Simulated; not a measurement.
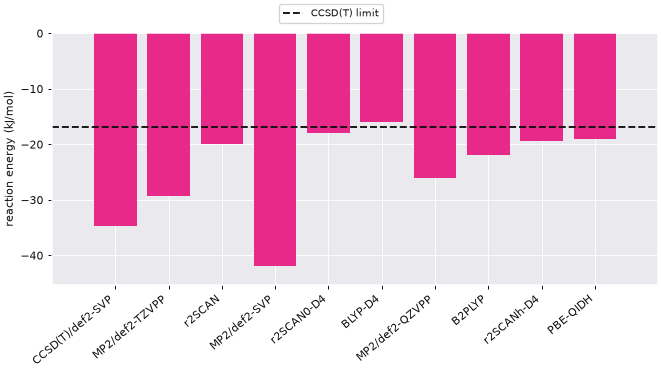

Electronic reaction energy of Ga₂H₄O ([OH][GaH][GaH2]) + CH₄O (CO) → CH₅GaO₂ (C[O][GaH][OH]) + GaH₃ ([GaH3]) (SMILES in brackets) at several levels (functionals in def2-TZVPP unless a basis is named), isolated molecules at PBE0-D4 triple-zeta geometries, minima by their frequencies, no zero-point or thermal terms. The line is frozen-core CCSD(T) at the basis limit (MP2 extrapolated from triple and quadruple zeta, plus CCSD(T) less MP2 in a smaller set). B2PLYP and PBE-QIDH hold a correlation term that converges slowly with the basis, so part of the distance to the limit is basis error. No dispersion term is added to r2SCAN, B2PLYP and PBE-QIDH. The distance of CCSD(T)/def2-SVP, MP2/def2-TZVPP, MP2/def2-SVP and MP2/def2-QZVPP to the limit includes basis error. The limit lies 6.7 kJ/mol from CCSD(T)/def2-TZVPP, so the line itself is uncertain by a part of that.

What range do the values span, the line included?

From −41.9 kJ/mol (MP2/def2-SVP) to −15.9 kJ/mol (BLYP-D4).

Give the values.

```
           level  kJ/mol  less CCSD(T) limit
CCSD(T)/def2-SVP   −34.8               −17.9
  MP2/def2-TZVPP   −29.4               −12.5
          r2SCAN   −20.0                −3.1
    MP2/def2-SVP   −41.9               −25.0
      r2SCAN0-D4   −18.0                −1.2
         BLYP-D4   −15.9                 1.0
  MP2/def2-QZVPP   −26.1                −9.2
          B2PLYP   −21.9                −5.0
      r2SCANh-D4   −19.4                −2.5
        PBE-QIDH   −19.1                −2.2
   CCSD(T) limit   −16.9                 0.0
```

Note: no scalar relativity up to krypton; outer-core shells are correlated without core-valence functions, which makes the correlated values less sure; one conformer of each flexible molecule.
